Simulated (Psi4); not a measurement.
## Geometry relaxation of GeH4O (part 1 of 2)

- system: GeH4O (Ge(OH)H3)
- method: BP86/3-21G, RKS, dispersion D3(BJ) (Psi4 1.11)

The geometry comes from this level: GFN2-xTB.

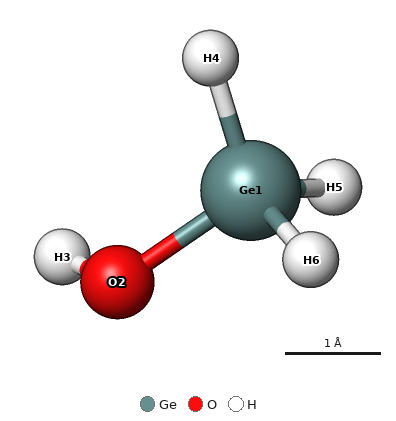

*The starting structure (ball-and-stick view, seen at a tilt; atoms are numbered from 1 in the order of the input). Sticks mark near contacts.*

Bond lengths as drawn: Ge–H 1.49 to 1.50 Å, Ge–O 1.73 Å and H–O 0.95 Å.

## Key numbers

| quantity | value |
| --- | --- |
| outcome | converged |
| total energy | −2144.423815 hartree |
| dispersion energy | −0.004131 hartree |
| basis functions | 40 |
| HOMO | −6.19 eV |
| LUMO | −0.26 eV |
| dipole moment | 1.62 D |
| hardware | 1 thread of Intel Xeon @ 3.00GHz (Skylake/Cascade Lake), 64 GiB of memory available, shared host |
| wall time | 60 s |
| peak memory | 0.7 GiB |

## The input (run.py)
```python
import numpy as np
from ase.calculators.psi4 import Psi4
from ase import Atoms
from ase.optimize import BFGS

atoms = Atoms(['Ge', 'O', 'H', 'H', 'H', 'H'], positions=[
    [-0.061950, -0.118590, -0.433490],
    [-0.067510, -0.102540, 1.300730],
    [0.339500, 0.634930, 1.749270],
    [1.355280, -0.118780, -0.929990],
    [-0.788330, 1.089860, -0.945730],
    [-0.777000, -1.384870, -0.740790],
])
calc = Psi4(atoms=atoms, method='bp86-d3bj', basis='3-21G', memory='1600MB', num_threads=1, charge=0, multiplicity=1, label='calc')
atoms.calc = calc

opt = BFGS(atoms)
done = opt.run(fmax=0.01, steps=60)
print('converged:', done)
for s, p in zip(atoms.symbols, atoms.positions):
    print(f'{s:2s} {p[0]:12.6f} {p[1]:12.6f} {p[2]:12.6f}')
```

Launch command:
```bash
python run.py
```

## What the program printed
```
gradient() will perform analytic gradient computation.

   => Loading Basis Set <=

    Name: 3-21G
    Role: ORBITAL
    Keyword: BASIS

   => BP86-D3(BJ): Empirical Dispersion <=

        s6 =       1.000000
        s8 =       3.282200
        a1 =       0.394600
        a2 =       4.851600

         ---------------------------------------------------------
                                   SCF
                              RKS Reference
                        1 Threads,   1525 MiB Core
         ---------------------------------------------------------

  ==> Geometry <==

    Molecular point group: c1
    Full point group: C1

    Geometry (in Angstrom), charge = 0, multiplicity = 1:

       Center              X                  Y                   Z               Mass
    ------------   -----------------  -----------------  -----------------  -----------------
         GE          -0.000483803835    -0.005462371200    -0.308297577292    73.921177761000
         O           -0.020864432123    -0.015523602062     1.461640521664    15.994914619570
         H            0.409084147990     0.759548341239     1.922785006852     1.007825032230
         H            1.450597002356    -0.022289374182    -0.905275214261     1.007825032230
         H           -0.756500625050     1.224359503804    -0.923141502987     1.007825032230
         H           -0.736561173881    -1.314597826218    -0.678889724798     1.007825032230

  Running in c1 symmetry.

  Rotational constants: A =      2.32983  B =      0.33491  C =      0.32993 [cm^-1]
  Rotational constants: A =  69846.41062  B =  10040.20382  C =   9890.94818 [MHz]
  Nuclear repulsion =  126.151619066289385

  Charge       = 0
  Multiplicity = 1
  Electrons    = 44
  Nalpha       = 22
  Nbeta        = 22

  ==> Algorithm <==

  SCF Algorithm Type is DF.
  DIIS enabled.
  MOM disabled.
  Fractional occupation disabled.
  Guess Type is SAD.
  Energy threshold   = 1.00e-08
  Density threshold  = 1.00e-08
  Integral threshold = 1.00e-12

  ==> Primary Basis <==

  Basis Set: 3-21G
    Blend: 3-21G
    Number of shells: 23
    Number of basis functions: 40
    Number of Cartesian functions: 40
    Spherical Harmonics?: false
    Max angular momentum: 2

  ==> DFT Potential <==

   => LibXC <=

    Version 7.1.2

   => Composite Functional: BP86-D3BJ2B <=

    BP86 GGA Exchange-Correlation Functional

    Deriv               =              1
    GGA                 =           TRUE
    Meta                =          FALSE

    Exchange Hybrid     =          FALSE
    MP2 Hybrid          =          FALSE

   => Exchange Functionals <=

    1.0000     XC_GGA_X_B88

   => Correlation Functionals <=

    1.0000     XC_GGA_C_P86

   => LibXC Density Thresholds  <==

    XC_GGA_C_P86:  1.00E-15
    XC_GGA_X_B88:  1.00E-15

   => Molecular Quadrature <=

    Radial Scheme          =       TREUTLER
    Pruning Scheme         =           NONE
    Nuclear Scheme         =       TREUTLER

    Blocking Scheme        =         OCTREE
    BS radius alpha        =              1
    Pruning alpha          =              1
    Radial Points          =             75
    Spherical Points       =            302
    Total Points           =         130701
    Total Blocks           =           1035
    Max Points             =            256
    Max Functions          =             39
    Weights Tolerance      =       1.00E-15

   => Loading Basis Set <=

    Name: (3-21G AUX)
    Role: JKFIT
    Keyword: DF_BASIS_SCF

  ==> Integral Setup <==

  DFHelper Memory: AOs need 0.009 GiB; user supplied 1.005 GiB.
  SCF_SUBTYPE=INCORE selected. In-core MEM_DF algorithm will be used.
  Using in-core AOs.

  ==> MemDFJK: Density-Fitted J/K Matrices <==

    J tasked:                   Yes
    K tasked:                    No
    wK tasked:                   No
    Memory [MiB]:              1029
    Algorithm:                 Core
    Schwarz Cutoff:           1E-12
    Mask sparsity (%):       0.6250
    Fitting Condition:        1E-10

   => Auxiliary Basis Set <=

  Basis Set: (3-21G AUX)
    Blend: DEF2-UNIVERSAL-JKFIT
    Number of shells: 109
    Number of basis functions: 544
    Number of Cartesian functions: 544
    Spherical Harmonics?: false
    Max angular momentum: 5

  Cached 100.0% of DFT collocation blocks in 0.112 [GiB].

  Minimum eigenvalue in the overlap matrix is 1.2879342148E-02.
  Reciprocal condition number of the overlap matrix is 3.3567078401E-03.
    Using symmetric orthogonalization.

  ==> Pre-Iterations <==

  SCF Guess: Superposition of Atomic Densities via on-the-fly atomic UHF (no occupation information).

   -------------------------
    Irrep   Nso     Nmo
   -------------------------
     A         40      40
   -------------------------
    Total      40      40
   -------------------------

  ==> Iterations <==

                           Total Energy        Delta E     RMS |[F,P]|

   @DF-RKS iter SAD: -2141.12384243781116   -2.14112e+03   0.00000e+00
   @DF-RKS iter   1: -2143.85595776146556   -2.73212e+00   2.69701e-02 DIIS/ADIIS
   @DF-RKS iter   2: -2143.91028275112831   -5.43250e-02   2.40788e-02 DIIS/ADIIS
   @DF-RKS iter   3: -2144.31777042917565   -4.07488e-01   1.32432e-02 DIIS/ADIIS
   @DF-RKS iter   4: -2144.41308948310279   -9.53191e-02   3.93736e-03 DIIS/ADIIS
   @DF-RKS iter   5: -2144.42368778551645   -1.05983e-02   3.27151e-04 DIIS/ADIIS
   @DF-RKS iter   6: -2144.42381173629246   -1.23951e-04   6.47985e-05 DIIS
   @DF-RKS iter   7: -2144.42381459485978   -2.85857e-06   6.84834e-06 DIIS
   @DF-RKS iter   8: -2144.42381472436864   -1.29509e-07   7.20219e-07 DIIS
   @DF-RKS iter   9: -2144.42381472580610   -1.43746e-09   1.88923e-07 DIIS
   @DF-RKS iter  10: -2144.42381472586112   -5.50244e-11   1.99109e-08 DIIS
   @DF-RKS iter  11: -2144.42381472586294   -1.81899e-12   4.95506e-09 DIIS
  Energy and wave function converged.

  ==> Post-Iterations <==

   Electrons on quadrature grid:
      Ntotal   =   43.9999913287 ; deviation = -8.671e-06

    Orbital Energies [Eh]
    ---------------------

    Doubly Occupied:

       1A   -394.594905     2A    -48.948445     3A    -43.452099
       4A    -43.451026     5A    -43.450990     6A    -18.675438
       7A     -5.909486     8A     -4.101693     9A     -4.099548
      10A     -4.099399    11A     -0.993195    12A     -0.973997
      13A     -0.973482    14A     -0.968021    15A     -0.967519
      16A     -0.879477    17A     -0.513871    18A     -0.406356
      19A     -0.318811    20A     -0.314862    21A     -0.259769
      22A     -0.227626

    Virtual:

      23A     -0.009701    24A      0.060292    25A      0.071826
      26A      0.079873    27A      0.110228    28A      0.237551
      29A      0.241633    30A      0.255048    31A      0.339018
      32A      0.906791    33A      1.023591    34A      1.027014
      35A      1.033713    36A      1.406006    37A      1.453627
      38A      1.613271    39A      2.609956    40A      8.089761

    Final Occupation by Irrep:
              A
    DOCC [    22 ]
    NA   [    22 ]
    NB   [    22 ]

  @DF-RKS Final Energy: -2144.42381472586294

   => Energetics <=

    Nuclear Repulsion Energy =            126.1516190662893848
    One-Electron Energy =               -3241.2426778274239041
    Two-Electron Energy =                1059.9703736466722148
    DFT Exchange-Correlation Energy =     -89.2989985883187956
    Empirical Dispersion Energy =          -0.0041310230817180
    VV10 Nonlocal Energy =                  0.0000000000000000
    Total Energy =                      -2144.4238147258629397

Computation Completed

Properties will be evaluated at   0.000000,   0.000000,   0.000000 [a0]

Properties computed using the SCF density matrix

 Multipole Moments:

 ------------------------------------------------------------------------------------
     Multipole            Electronic (a.u.)      Nuclear  (a.u.)        Total (a.u.)
 ------------------------------------------------------------------------------------

 L = 1.  Multiply by 2.5417464519 to convert [e a0] to [Debye]
 Dipole X            :         -0.0363479            0.3481295            0.3117815
 Dipole Y            :         -0.1007243            0.6576926            0.5569683
 Dipole Z            :         -2.3723022            2.3490813           -0.0232209
 Magnitude           :                                                    0.6387179

 ------------------------------------------------------------------------------------

	total time  =          2 seconds =       0.03 minutes

         ------------------------------------------------------------
                                   SCF GRAD
         ------------------------------------------------------------

  ==> Geometry <==

    Molecular point group: c1
    Full point group: C1

    Geometry (in Angstrom), charge = 0, multiplicity = 1:

       Center              X                  Y                   Z               Mass
    ------------   -----------------  -----------------  -----------------  -----------------
         GE          -0.000483803835    -0.005462371200    -0.308297577292    73.921177761000
         O           -0.020864432123    -0.015523602062     1.461640521664    15.994914619570
         H            0.409084147990     0.759548341239     1.922785006852     1.007825032230
         H            1.450597002356    -0.022289374182    -0.905275214261     1.007825032230
         H           -0.756500625050     1.224359503804    -0.923141502987     1.007825032230
         H           -0.736561173881    -1.314597826218    -0.678889724798     1.007825032230

  Nuclear repulsion =  126.151619066289385

  ==> Basis Set <==

  Basis Set: 3-21G
    Blend: 3-21G
    Number of shells: 23
    Number of basis functions: 40
    Number of Cartesian functions: 40
    Spherical Harmonics?: false
    Max angular momentum: 2

  ==> DFJKGrad: Density-Fitted SCF Gradients <==

    Gradient:                    1
    J tasked:                  Yes
    K tasked:                   No
    wK tasked:                  No
    Integrals threads:           1
    Memory [MiB]:             1144
    Schwarz Cutoff:          1E-12
    Fitting Condition:       1E-10

   => Auxiliary Basis Set <=

  Basis Set: (3-21G AUX)
    Blend: DEF2-UNIVERSAL-JKFIT
    Number of shells: 109
    Number of basis functions: 544
    Number of Cartesian functions: 544
    Spherical Harmonics?: false
    Max angular momentum: 5

  ==> DFT Potential <==

   => LibXC <=

    Version 7.1.2

   => Composite Functional: BP86-D3BJ2B <=

    BP86 GGA Exchange-Correlation Functional

    Deriv               =              1
    GGA                 =           TRUE
    Meta                =          FALSE

    Exchange Hybrid     =          FALSE
    MP2 Hybrid          =          FALSE

   => Exchange Functionals <=

    1.0000     XC_GGA_X_B88

   => Correlation Functionals <=

    1.0000     XC_GGA_C_P86

   => LibXC Density Thresholds  <==

    XC_GGA_C_P86:  1.00E-15
    XC_GGA_X_B88:  1.00E-15

   => Molecular Quadrature <=

    Radial Scheme          =       TREUTLER
    Pruning Scheme         =           NONE
    Nuclear Scheme         =       TREUTLER

    Blocking Scheme        =         OCTREE
    BS radius alpha        =              1
    Pruning alpha          =              1
    Radial Points          =             75
    Spherical Points       =            302
    Total Points           =         130701
    Total Blocks           =           1035
    Max Points             =            256
    Max Functions          =             39
    Weights Tolerance      =       1.00E-15

  -Total Gradient:
     Atom            X                  Y                   Z
    ------   -----------------  -----------------  -----------------
       1       -0.000053216284    -0.000046939322     0.000032364027
       2       -0.000015511847    -0.000051478976     0.000024232587
       3       -0.000005951350     0.000020170876    -0.000049545110
       4        0.000034452632    -0.000068049082    -0.000034201119
       5       -0.000054775221    -0.000019035264    -0.000011569210
       6        0.000088026990     0.000154000232    -0.000005020605

	total time  =          1 seconds =       0.02 minutes
```

## Standard output
```
Step     Time          Energy          fmax
BFGS:    0 18:37:46   -58352.549251        2.045279
BFGS:    1 18:37:48   -58352.639906        1.544877
BFGS:    2 18:37:51   -58352.705063        0.823484
BFGS:    3 18:37:54   -58352.732953        0.276715
BFGS:    4 18:37:57   -58352.735949        0.131414
BFGS:    5 18:38:00   -58352.737406        0.172851
BFGS:    6 18:38:03   -58352.739640        0.211356
BFGS:    7 18:38:05   -58352.741914        0.186121
BFGS:    8 18:38:08   -58352.743177        0.126718
BFGS:    9 18:38:11   -58352.743496        0.048337
BFGS:   10 18:38:14   -58352.743604        0.035886
BFGS:   11 18:38:17   -58352.743739        0.040946
BFGS:   12 18:38:20   -58352.743932        0.057352
BFGS:   13 18:38:23   -58352.744099        0.050033
BFGS:   14 18:38:26   -58352.744164        0.019755
BFGS:   15 18:38:28   -58352.744179        0.010473
BFGS:   16 18:38:31   -58352.744187        0.011172
BFGS:   17 18:38:34   -58352.744200        0.013366
BFGS:   18 18:38:37   -58352.744213        0.011986
BFGS:   19 18:38:40   -58352.744222        0.009125
converged: True
Ge    -0.057984    -0.109728    -0.402710
O     -0.078365    -0.119789     1.367228
H      0.351584     0.655283     1.828373
H      1.393097    -0.126555    -0.999687
H     -0.814001     1.120094    -1.017554
H     -0.794061    -1.418863    -0.773302
```
